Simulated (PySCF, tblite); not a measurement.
# C2HF3O: bond homolysis

Wanted: bond homolysis for C2HF3O (`O=CC(F)(F)F`).

Computed with tblite 0.8.0 and PySCF 2.14.0 and routines of our own; the level stands in each step. Atoms count from 0.

### 1 The starting structure

7 atoms, charge 0, multiplicity 1; geometry from: start built from the parent or by distance geometry.

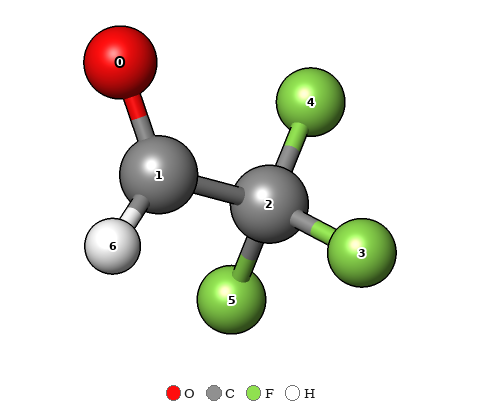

The starting geometry (oxygen red, carbon grey, fluorine green, hydrogen white).

### 2 Optimising the geometry with GFN2-xTB

Job settings and geometry (Å):

```
{"job": {"kind": "relax", "xc": "GFN2-xTB", "basis": "xTB"}, "charge": 0, "multiplicity": 1}
O      1.402300    -1.019200    -0.604200
C      0.849300     0.029600    -0.207700
C     -0.588800    -0.013000     0.142500
F     -0.677800     0.339300     1.472300
F     -1.191100    -1.221800    -0.141400
F     -1.250900     0.967700    -0.640700
H      1.463700     0.927200    -0.075000
```

The run is started by

```sh
OMP_NUM_THREADS=1 python redox_run.py task.json out
```

The driver reads the jobs from task.json and runs them one after another.

Log:

```text
step      E/eV     max force
  0    -625.70802    5.546
  1    -625.86204    7.506
  2    -626.11775    1.231
  3    -626.15619    0.690
  4    -626.19174    0.397
  5    -626.19533    0.274
  6    -626.19978    0.163
  7    -626.20107    0.153
  8    -626.20264    0.119
  9    -626.20361    0.092
 10    -626.20453    0.081
 11    -626.20528    0.091
 12    -626.20607    0.084
 13    -626.20661    0.049
 14    -626.20682    0.030
 15    -626.20687    0.018
 16    -626.20689    0.017
 17    -626.20691    0.012
 18    -626.20692    0.009
```

Step by step:

```
step  energy from step 0 (eV)  largest force (eV/Å)
   0                   0.0000                5.5461
   1                  -0.1540                7.5058
   2                  -0.4097                1.2313
   3                  -0.4482                0.6897
   4                  -0.4837                0.3965
   5                  -0.4873                0.2742
   6                  -0.4918                0.1628
   7                  -0.4930                0.1532
   8                  -0.4946                0.1188
   9                  -0.4956                0.0922
  10                  -0.4965                0.0805
  11                  -0.4973                0.0908
  12                  -0.4980                0.0835
  13                  -0.4986                0.0491
  14                  -0.4988                0.0301
  15                  -0.4988                0.0181
  16                  -0.4989                0.0170
  17                  -0.4989                0.0118
  18                  -0.4989                0.0095
```

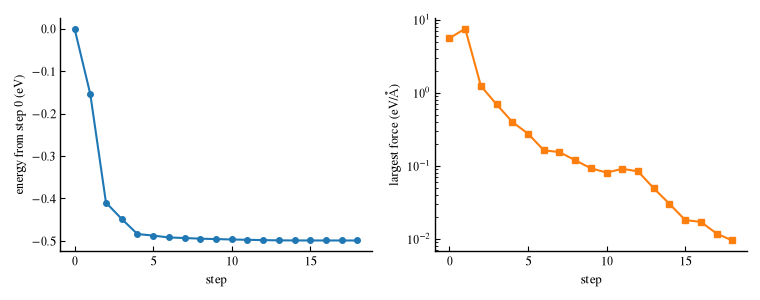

Energy and largest force along the relaxation.

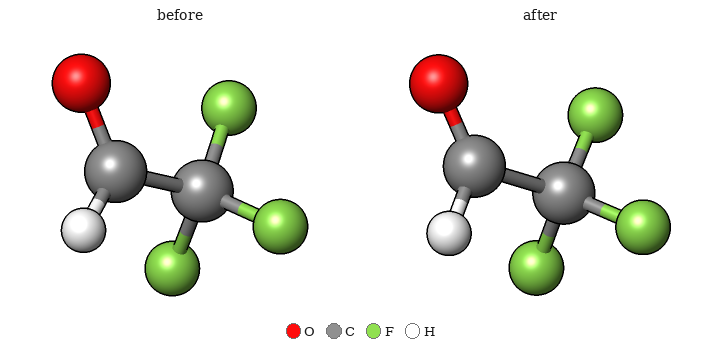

Before and after, at one scale.

Close pairs (by a distance rule), those that changed most:

```csv
bond,before (Å),after (Å),change (Å)
C2–F5,1.419,1.341,-0.078
C1–C2,1.481,1.551,+0.070
O0–C1,1.250,1.186,-0.064
C2–F4,1.380,1.328,-0.052
C2–F3,1.379,1.341,-0.038
C1–H6,1.096,1.103,+0.007
```

The final coordinates are the input of the step that follows.

### 3 Vibrational analysis with GFN2-xTB

Job settings and geometry (Å):

```
{"job": {"kind": "ir", "xc": "GFN2-xTB", "basis": "xTB"}, "charge": 0, "multiplicity": 1}
O      1.468237    -1.010487    -0.635469
C      0.914529    -0.041329    -0.234709
C     -0.592216     0.000850     0.131347
F     -0.744061     0.324371     1.423511
F     -1.218444    -1.150761    -0.078640
F     -1.213084     0.947045    -0.587137
H      1.391707     0.940120    -0.073058
```

Log:

```text
mode    cm-1     km/mol
  1      50.3     16.06
  2     205.5      6.11
  3     273.1      1.50
  4     403.4     13.49
  5     459.7     10.21
  6     474.2     32.80
  7     641.0     44.27
  8     784.8     36.72
  9     889.2     13.54
 10    1071.5    298.02
 11    1092.0    212.35
 12    1156.8    137.99
 13    1307.7     29.75
 14    1836.2    164.94
 15    2830.5     35.60
ZPE 80.603  H(298)-E 98.423  G(298)-E 2.732 kJ/mol  S 320.95 J/(mol K)
```

The strongest bands and the atoms that carry them (share of the mass-weighted mode):

| cm⁻¹ | km/mol | atoms |
| --- | --- | --- |
| 474 | 32.8 | F4 30 %, F3 20 %, F5 19 %, C1 13 % |
| 641 | 44.3 | F5 25 %, F3 24 %, C1 18 %, C2 13 % |
| 785 | 36.7 | C1 43 %, F4 32 % |
| 1072 | 298.0 | C2 69 %, F3 11 %, F5 11 % |
| 1092 | 212.3 | C2 71 %, F5 11 %, F3 10 % |
| 1157 | 138.0 | C2 72 %, F4 17 % |
| 1836 | 164.9 | C1 57 %, O0 42 % |
| 2830 | 35.6 | H6 93 % |

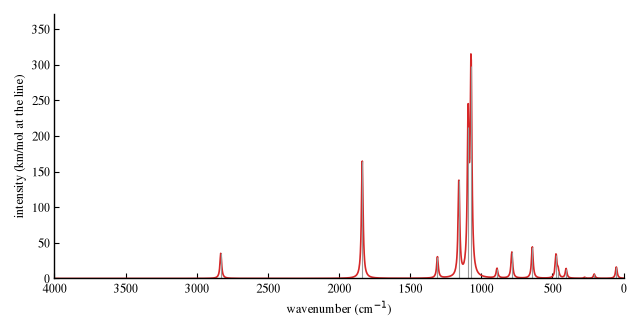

The infrared spectrum from these modes, unscaled. Lines are broadened to a width of 14 cm⁻¹ (Lorentzian).

### 4 Geometry optimisation at PBE0-D3(BJ)/def2-SVP

Settings changed since step 3:

```diff
@@ -1,2 +1,2 @@
-{"job": {"kind": "ir", "xc": "GFN2-xTB", "basis": "xTB"}, "charge": 0, "multiplicity": 1}
+{"job": {"xc": "PBE0", "basis": "def2-SVP", "d3": "d3bj", "grid": 1, "kind": "geom"}, "charge": 0, "multiplicity": 1}
 O      1.468237    -1.010487    -0.635469
```

Log:

```text
step   0  E = -450.75852098  max force = 0.017536
step   1  E = -450.75490344  max force = 0.026603
step   2  E = -450.75679504  max force = 0.016523
step   3  E = -450.75892260  max force = 0.007369
step   4  E = -450.75939764  max force = 0.004153
step   5  E = -450.75952365  max force = 0.001062
step   6  E = -450.75952974  max force = 0.000331
optimisation converged
```

Run time: 16 s. Hardware: 1 thread of Arm Neoverse V2, shared host.

Relaxation path: (the energy doesn't fall at every step)

```
step  energy from step 0 (eV)  largest force component (eV/Å)
   0                   0.0000                          0.9017
   1                   0.0984                          1.3680
   2                   0.0470                          0.8496
   3                  -0.0109                          0.3789
   4                  -0.0239                          0.2136
   5                  -0.0273                          0.0546
   6                  -0.0274                          0.0170
```

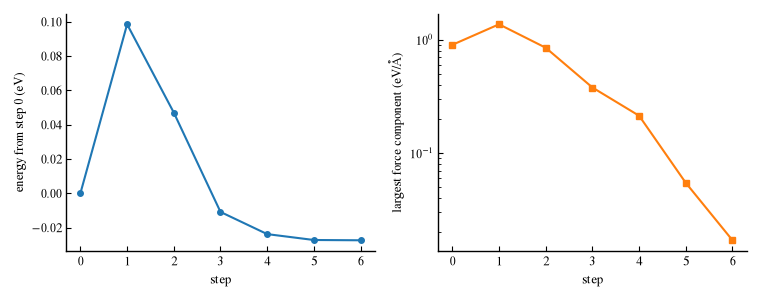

Energy and force, step by step.

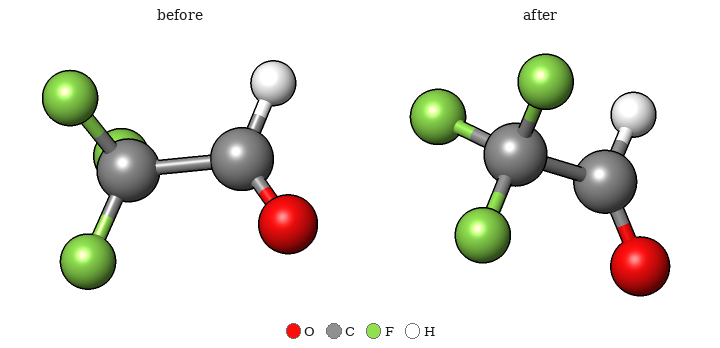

Before and after, at one scale.

Close pairs (by a distance rule), those that changed most:

| bond | before (Å) | after (Å) | change (Å) |
| --- | --- | --- | --- |
| C1–C2 | 1.551 | 1.534 | -0.017 |
| C1–H6 | 1.103 | 1.118 | +0.014 |
| C2–F4 | 1.328 | 1.318 | -0.010 |
| C2–F5 | 1.341 | 1.334 | -0.007 |
| C2–F3 | 1.341 | 1.334 | -0.007 |
| O0–C1 | 1.186 | 1.192 | +0.006 |

The end geometry stands in the next job.

| at the end point | value |
| --- | --- |
| point group (found at 0.08 Å tolerance) | Cs |
| rotational constants (GHz, main isotopes) | 5.522, 3.011, 2.958 |
| dipole moment (D) | 1.60 |

### 5 Harmonic vibrations (C2HF3O): PBE0-D3(BJ)/def2-SVP

Job settings and geometry (Å):

```
{"job": {"xc": "PBE0", "basis": "def2-SVP", "d3": "d3bj", "grid": 2, "kind": "hessian"}, "charge": 0, "multiplicity": 1}
O      0.374120    -0.568224    -1.741285
C      0.296125     0.218806    -0.849415
C     -0.199692    -0.167195     0.550121
F      0.758559     0.088710     1.442304
F     -0.530792    -1.440775     0.623464
F     -1.260913     0.579118     0.859010
H      0.568992     1.298845    -0.939595
```

Log:

```text
coarse grid: 7136 points
cycle   1  E = -450.4499843459  dE =  1.106e+00  |g| = 1.143e+00  |ddm| = 2.887e+00
cycle   2  E = -449.7480484303  dE =  7.019e-01  |g| = 2.260e+00  |ddm| = 2.517e+00
cycle   3  E = -450.6834480300  dE = -9.354e-01  |g| = 2.467e-01  |ddm| = 1.868e+00
cycle   4  E = -450.6924788488  dE = -9.031e-03  |g| = 1.174e-01  |ddm| = 2.476e-01
cycle   5  E = -450.6948924038  dE = -2.414e-03  |g| = 1.115e-02  |ddm| = 8.500e-02
cycle   6  E = -450.6949174703  dE = -2.507e-05  |g| = 3.707e-03  |ddm| = 1.051e-02
cycle   7  E = -450.6949200877  dE = -2.617e-06  |g| = 1.149e-03  |ddm| = 3.851e-03
final grid: 73808 points
cycle   8  E = -450.7595521889  dE = -5.301e-06  |g| = 1.068e-02  |ddm| = 1.601e-02
cycle   9  E = -450.7594858868  dE =  6.630e-05  |g| = 2.150e-02  |ddm| = 2.131e-02
cycle  10  E = -450.7595734363  dE = -8.755e-05  |g| = 1.092e-03  |ddm| = 1.499e-02
cycle  11  E = -450.7595736414  dE = -2.051e-07  |g| = 1.163e-04  |ddm| = 8.210e-04
cycle  12  E = -450.7595736435  dE = -2.105e-09  |g| = 3.619e-05  |ddm| = 1.069e-04
cycle  13  E = -450.7595736437  dE = -2.281e-10  |g| = 1.505e-05  |ddm| = 4.261e-05
cycle  14  E = -450.7595736437  dE = -3.604e-11  |g| = 3.777e-06  |ddm| = 1.258e-05
converged SCF energy = -450.7595736437

mode    cm-1
  1      75.9
  2     254.0
  3     314.0
  4     440.8
  5     540.2
  6     542.5
  7     723.4
  8     872.6
  9     992.0
 10    1248.7
 11    1255.3
 12    1364.8
 13    1410.9
 14    1931.8
 15    2978.9
ZPE 89.396  H(298)-E 106.067  G(298)-E 12.565 kJ/mol  S 313.61 J/(mol K)
```

It took 65 s on 1 thread of Arm Neoverse V2, shared host; peak memory 1.4 GiB.

Zero-point energy 89.40 kJ/mol (xTB gave 80.60).

### 6 Single point (C₂HF₃O): M06-2X/def2-TZVP

Geometry: PBE0-D3(BJ)/def2-SVP.

Settings changed since step 5:

```diff
@@ -1,2 +1,2 @@
-{"job": {"xc": "PBE0", "basis": "def2-SVP", "d3": "d3bj", "grid": 2, "kind": "hessian"}, "charge": 0, "multiplicity": 1}
+{"job": {"kind": "sp", "xc": "M06-2X", "basis": "def2-TZVP", "grid": 3}, "charge": 0, "multiplicity": 1}
 O      0.374120    -0.568224    -1.741285
```

Log:

```text
coarse grid: 33912 points
cycle   1  E = -451.3382188054  dE =  1.244e+00  |g| = 1.148e+00  |ddm| = 2.253e+00
cycle   2  E = -451.0237615125  dE =  3.145e-01  |g| = 1.833e+00  |ddm| = 1.401e+00
cycle   3  E = -451.5816699566  dE = -5.579e-01  |g| = 1.707e-01  |ddm| = 8.720e-01
cycle   4  E = -451.5856835073  dE = -4.014e-03  |g| = 9.167e-02  |ddm| = 1.148e-01
cycle   5  E = -451.5870246129  dE = -1.341e-03  |g| = 1.368e-02  |ddm| = 5.021e-02
cycle   6  E = -451.5870610259  dE = -3.641e-05  |g| = 5.156e-03  |ddm| = 1.199e-02
cycle   7  E = -451.5870670784  dE = -6.053e-06  |g| = 1.334e-03  |ddm| = 5.691e-03
final grid: 94912 points
cycle   8  E = -451.5878419647  dE = -7.839e-06  |g| = 2.442e-03  |ddm| = 9.306e-03
cycle   9  E = -451.5878419426  dE =  2.215e-08  |g| = 2.590e-03  |ddm| = 2.337e-03
cycle  10  E = -451.5878429232  dE = -9.806e-07  |g| = 5.503e-04  |ddm| = 1.266e-03
cycle  11  E = -451.5878429773  dE = -5.411e-08  |g| = 1.726e-04  |ddm| = 3.444e-04
cycle  12  E = -451.5878429826  dE = -5.346e-09  |g| = 5.520e-05  |ddm| = 1.244e-04
converged SCF energy = -451.5878429826
```

Run time: 14 s. Hardware: 1 thread of Arm Neoverse V2, shared host; peak memory 0.85 GiB.

### 7 Relaxing the molecule with GFN2-xTB

This step treats C2HF2O radical, labelled `O=C[C](F)F` (the label fixes atoms and charge, not where charge and spin sit).

Job settings and geometry (Å):

```
{"job": {"kind": "relax", "xc": "GFN2-xTB", "basis": "xTB"}, "charge": 0, "multiplicity": 2}
O      0.390400    -0.574300    -1.746600
C      0.285400     0.227500    -0.872400
C     -0.182200    -0.174800     0.553300
F     -0.533300    -1.426200     0.602900
F     -1.264100     0.575300     0.870300
H      0.558000     1.297100    -0.948400
```

Log:

```text
step      E/eV     max force
  0    -495.31777    2.813
  1    -495.44183    1.978
  2    -495.55305    1.763
  3    -495.61524    1.194
  4    -495.68616    1.062
  5    -495.74661    1.000
  6    -495.80129    0.819
  7    -495.84016    0.633
  8    -495.86585    0.528
  9    -495.87756    0.503
 10    -495.88274    0.368
 11    -495.88863    0.352
 12    -495.90456    0.355
 13    -495.92137    0.433
 14    -495.93119    0.337
 15    -495.93449    0.189
 16    -495.93635    0.127
 17    -495.93792    0.124
 18    -495.93970    0.143
 19    -495.94075    0.101
 20    -495.94137    0.081
 21    -495.94177    0.069
 22    -495.94215    0.077
 23    -495.94249    0.061
 24    -495.94278    0.067
 25    -495.94306    0.063
 26    -495.94331    0.049
 27    -495.94346    0.039
 28    -495.94351    0.015
 29    -495.94351    0.006
```

The steps of the relaxation:

| step | energy from step 0 (eV) | largest force (eV/Å) |
| --- | --- | --- |
| 0 | 0.0000 | 2.8135 |
| 1 | -0.1241 | 1.9776 |
| 2 | -0.2353 | 1.7628 |
| 3 | -0.2975 | 1.1937 |
| 4 | -0.3684 | 1.0625 |
| 5 | -0.4288 | 1.0002 |
| 6 | -0.4835 | 0.8189 |
| 7 | -0.5224 | 0.6335 |
| 8 | -0.5481 | 0.5280 |
| 9 | -0.5598 | 0.5033 |
| 10 | -0.5650 | 0.3683 |
| 11 | -0.5709 | 0.3515 |
| 12 | -0.5868 | 0.3546 |
| 13 | -0.6036 | 0.4327 |
| 14 | -0.6134 | 0.3373 |
| 15 | -0.6167 | 0.1890 |
| 16 | -0.6186 | 0.1272 |
| 17 | -0.6202 | 0.1243 |
| 18 | -0.6219 | 0.1427 |
| 19 | -0.6230 | 0.1014 |
| 20 | -0.6236 | 0.0807 |
| 21 | -0.6240 | 0.0691 |
| 22 | -0.6244 | 0.0771 |
| 23 | -0.6247 | 0.0610 |
| 24 | -0.6250 | 0.0673 |
| 25 | -0.6253 | 0.0627 |
| 26 | -0.6255 | 0.0494 |
| 27 | -0.6257 | 0.0385 |
| 28 | -0.6257 | 0.0152 |
| 29 | -0.6257 | 0.0059 |

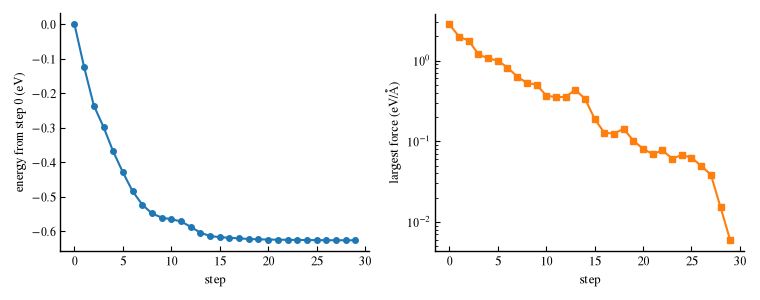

Energy and largest force along the relaxation.

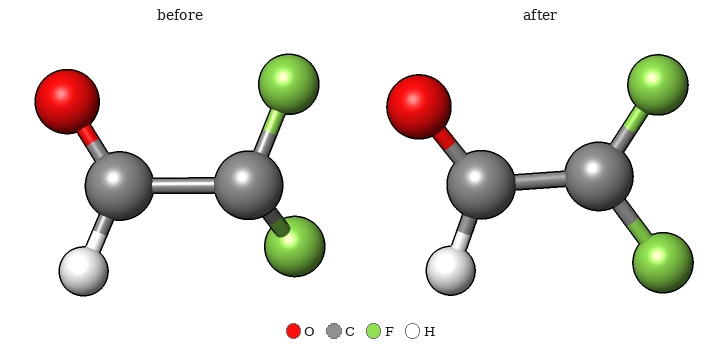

Before and after, at one scale.

Distances of close pairs at the start and the end, largest changes first:

| bond | before (Å) | after (Å) | change (Å) |
| --- | --- | --- | --- |
| C1–C2 | 1.553 | 1.414 | -0.140 |
| C2–F4 | 1.354 | 1.317 | -0.037 |
| O0–C1 | 1.191 | 1.221 | +0.030 |
| C2–F3 | 1.301 | 1.311 | +0.010 |
| C1–H5 | 1.106 | 1.103 | -0.003 |

The next job starts from the end point, and lists it.

### 8 Harmonic vibrations with GFN2-xTB

Job settings and geometry (Å):

```
{"job": {"kind": "ir", "xc": "GFN2-xTB", "basis": "xTB"}, "charge": 0, "multiplicity": 2}
O      0.738172    -0.568282    -1.711153
C      0.256014     0.195804    -0.890315
C     -0.440940    -0.206074     0.272324
F     -0.672587    -1.442896     0.638796
F     -0.948507     0.652907     1.132412
H      0.321934     1.293096    -0.982913
```

Log:

```text
mode    cm-1     km/mol
  1     206.8      9.71
  2     210.7     25.23
  3     251.6      1.76
  4     434.6     12.14
  5     610.2     11.12
  6     854.6     92.83
  7     860.6      2.01
  8    1232.9    205.43
  9    1334.3     72.49
 10    1422.0    124.35
 11    1601.1    120.68
 12    2822.7     51.20
ZPE 70.832  H(298)-E 86.448  G(298)-E -4.974 kJ/mol  S 306.63 J/(mol K)
```

The strongest bands and the atoms that carry them (share of the mass-weighted mode):

```csv
cm⁻¹,km/mol,atoms
211,25.2,"C2 40 %, O0 20 %, F4 19 %, C1 15 %"
435,12.1,"F4 39 %, F3 30 %, O0 13 %, C1 10 %"
855,92.8,"C1 47 %, F3 34 %, F4 10 %"
1233,205.4,"C2 57 %, F4 16 %, H5 16 %"
1334,72.5,"H5 69 %, C2 22 %"
1422,124.3,"C2 64 %, C1 14 %"
1601,120.7,"C1 59 %, O0 38 %"
2823,51.2,H5 94 %
```

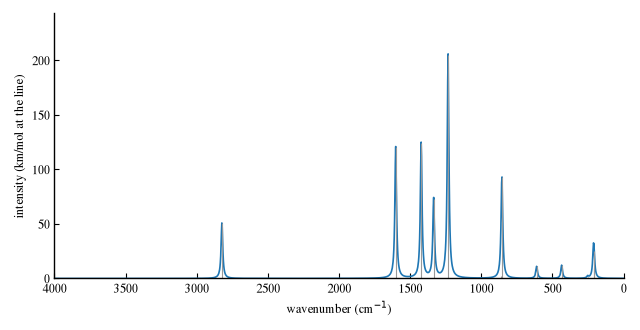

The infrared spectrum from these modes, unscaled. Lines are broadened to a width of 14 cm⁻¹ (Lorentzian).

### 9 Relaxing the molecule at PBE0-D3(BJ)/def2-SVP

This step treats C2HF2O radical, labelled `O=C[C](F)F` (the label fixes atoms and charge, not where charge and spin sit).

Settings changed since step 8:

```diff
@@ -1,2 +1,2 @@
-{"job": {"kind": "ir", "xc": "GFN2-xTB", "basis": "xTB"}, "charge": 0, "multiplicity": 2}
+{"job": {"xc": "PBE0", "basis": "def2-SVP", "d3": "d3bj", "grid": 1, "kind": "geom"}, "charge": 0, "multiplicity": 2}
 O      0.738172    -0.568282    -1.711153
```

Log:

```text
step   0  E = -351.02826487  max force = 0.021448
step   1  E = -351.02671986  max force = 0.013191
step   2  E = -351.02867672  max force = 0.007634
step   3  E = -351.02924437  max force = 0.004180
step   4  E = -351.02923490  max force = 0.003214
step   5  E = -351.02929418  max force = 0.000923
step   6  E = -351.02930214  max force = 0.000669
step   7  E = -351.02930609  max force = 0.000344
optimisation converged
```

Wall time 19 s (1 thread of Arm Neoverse V2, shared host).

Relaxation path: (the energy doesn't fall at every step)

```
step  energy from step 0 (eV)  largest force component (eV/Å)
   0                   0.0000                          1.1029
   1                   0.0420                          0.6783
   2                  -0.0112                          0.3926
   3                  -0.0267                          0.2149
   4                  -0.0264                          0.1653
   5                  -0.0280                          0.0475
   6                  -0.0282                          0.0344
   7                  -0.0283                          0.0177
```

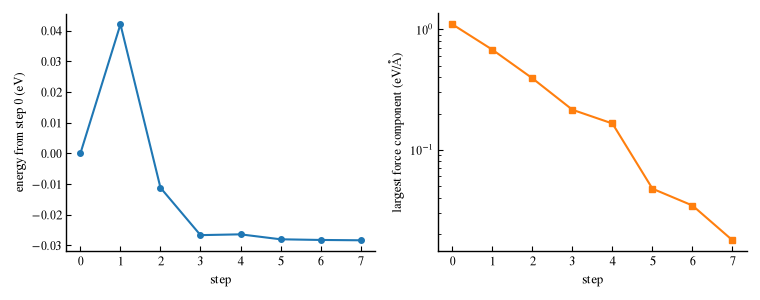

Energy and largest force along the relaxation.

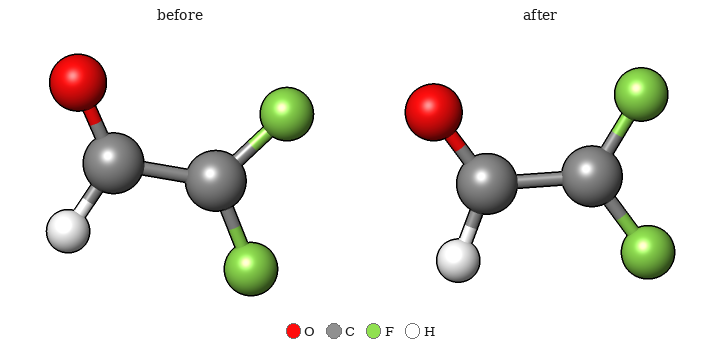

Before and after, at one scale.

Distances of close pairs at the start and the end, largest changes first:

| bond | before (Å) | after (Å) | change (Å) |
| --- | --- | --- | --- |
| C2–F3 | 1.311 | 1.293 | -0.017 |
| C2–F4 | 1.317 | 1.301 | -0.016 |
| C1–H5 | 1.103 | 1.113 | +0.010 |
| O0–C1 | 1.221 | 1.227 | +0.006 |
| C1–C2 | 1.414 | 1.417 | +0.003 |

The final coordinates are the input of the step that follows.

```csv
at the end point,value
point group (found at 0.08 Å tolerance),Cs
"rotational constants (GHz, main isotopes)","10.664, 4.189, 3.008"
dipole moment (D),2.23
⟨S²⟩,0.768
```

(Continued in part 2 of 3.)
